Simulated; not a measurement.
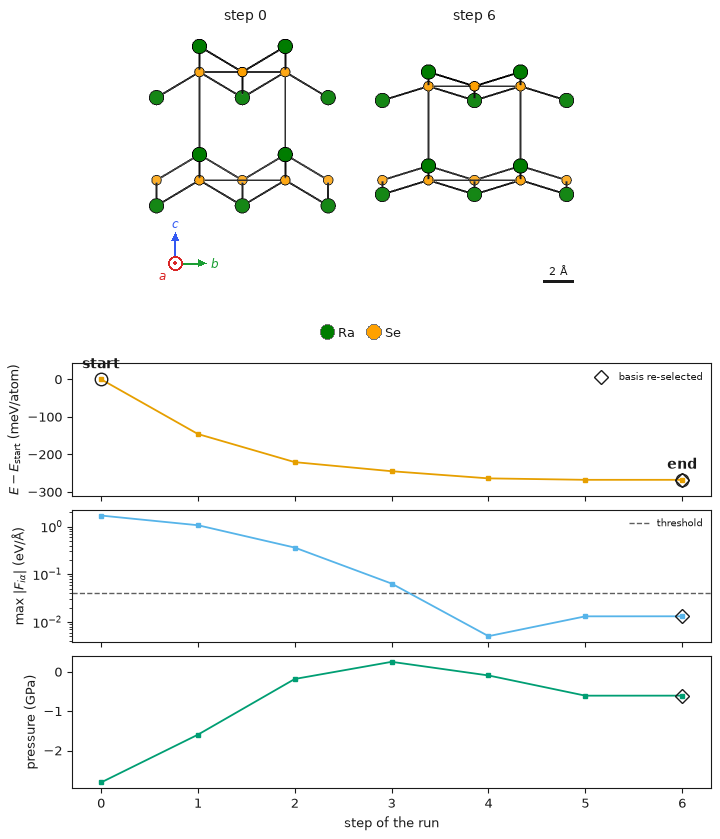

First and last geometry of a relaxation of solid RaSe (built on the PbO type) (coarse preliminary run), with the history of the run. The picture is a ball-and-stick view of the cell of the calculation, seen along the a axis.

Level of theory: DFT PBEsol, scalar-relativistic, plane waves, PAW. Set-up: plane-wave cutoff 600 eV; k-point mesh 4 × 4 × 4; occupations gaussian; smearing width 0.05 eV; no spin polarisation; cell relaxed at fixed volume; force threshold 0.04 eV/Å; at most 40 steps.

### Did the run converge, and what did it change?

It converged. After 5 accepted moves (6 points after the start) the energy has fallen by 268 meV per atom. Largest force component: 1.7 eV/Å at the start, 0.013 eV/Å at the end. The pressure goes from −2.81 to −0.60 GPa. The SCF was repeated once at an unchanged geometry on a basis and grid sized afresh for the cell, which shifted the energy by less than 0.05 meV per atom at most. The largest moves relative to the cell, 0.54 Å, are those of Ra atoms. Se stays in place. The drawn cell changes at constant volume: a = b 5.768 → 6.188 Å (+7.3 %), c 7.268 → 6.314 Å (−13.1 %). Among the contacts that change: Ra–Se 3.358 → 3.239 Å. Bond angles that change, for instance: Se–Ra–Se 118.3° → 145.6°, Ra–Se–Ra 118.3° → 145.6°, Ra–Se–Ra 105.2° → 95.0°. The space group stays P4/nmm (No. 129). The run took about 7 core-minutes on a shared host.

```
step  E − E(0), meV/atom  largest force component, eV/Å  pressure, GPa                      note
   0                0.00                         1.6978          -2.81                          
   1             -145.69                         1.0647          -1.60                          
   2             -220.54                         0.3621          -0.18                          
   3             -244.72                         0.0639           0.25                          
   4             -263.76                         0.0051          -0.09                          
   5             -267.63                         0.0132          -0.60                          
   6             -267.64                         0.0132          -0.60  same geometry, new basis
```
